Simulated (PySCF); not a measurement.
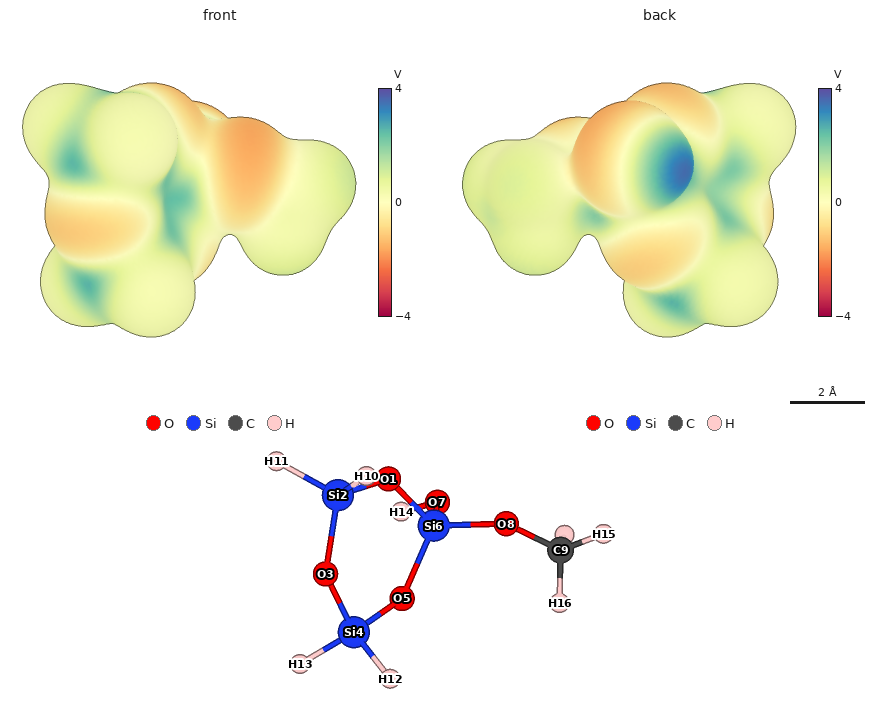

*CH8O5Si3. The molecular electrostatic potential painted on the density surface at 0.004 e/bohr³, seen from the front and from behind; the colour scale runs from red (negative) to blue (positive). The bare structure is drawn below in the same view.*

Geometry: PBE0-D3(BJ)/def2-SVP.

The calculation used PBE0/pcSseg-1, SCF density, gas phase, non-relativistic in PySCF 2.14.0.

Input file:

```
{"job": {"kind": "nmr", "xc": "PBE0", "basis": "pcSseg-1"}, "charge": 0, "multiplicity": 1}
O     -0.885221    -1.071174    -0.935742
Si    -2.404276    -0.395615    -0.962847
O     -2.507062     0.639075     0.335479
Si    -1.417794     1.046290     1.522999
O     -0.025791     0.181640     1.238048
Si     0.471086    -0.686945    -0.084803
O      1.314596    -2.003282     0.408260
O      1.436622     0.192369    -1.064319
C      2.762065     0.552477    -0.770365
H     -2.602346     0.370228    -2.219762
H     -3.412688    -1.476885    -0.819612
H     -1.135563     2.503766     1.456979
H     -1.958493     0.661820     2.852481
H      0.972744    -2.485912     1.165519
H      3.220547     0.970598    -1.678442
H      2.805517     1.319560     0.022554
H      3.356799    -0.317821    -0.445854
```

Launched as:

```sh
OMP_NUM_THREADS=1 python cluster_run.py task.json out
```

Q: Which sites attract a positive test charge, and which a negative one?

A: A positive charge is drawn to the negative regions and a negative charge to the positive ones. The most negative region (about −1.6 V) lies over O8, the most positive (about +3.3 V) over H14. O8 is a likely acceptor of a hydrogen bond.

Timing: the PBE0/pcSseg-1 NMR shielding run behind this (17 atoms in its input) took 53 s of wall time on one thread of Arm Neoverse V1, with a peak memory of 1.3 GiB. The host was shared, so the time is rough.
